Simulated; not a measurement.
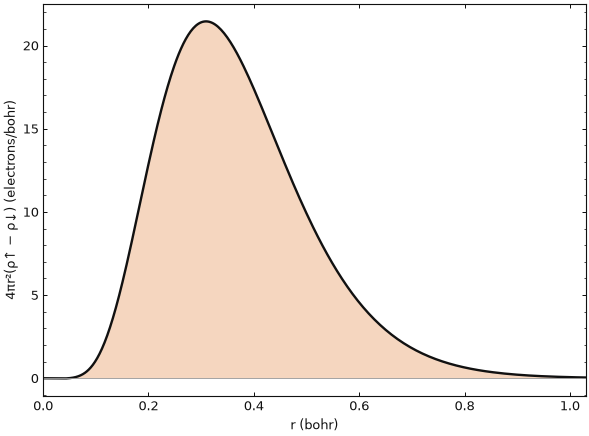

Po³¹⁺ (Z = 84, 53 electrons) in the configuration [Kr] 4d10 4f7 (high spin). The calculation used the in-house radial solver at this level: scalar-relativistic Kohn-Sham, PBE, spin-polarised, spherical densities, finite nucleus.

The plot shows the radial spin density.

Read the plot.

Answer. The curve integrates to 7 unpaired electrons, held by 4f (+7). Its largest value, 21.5 electrons/bohr, lies near r = 0.31 bohr. Regions of the opposite sign are negligible.

Cost: the run behind this took 0.15 s of wall time on one thread (processor not recorded).
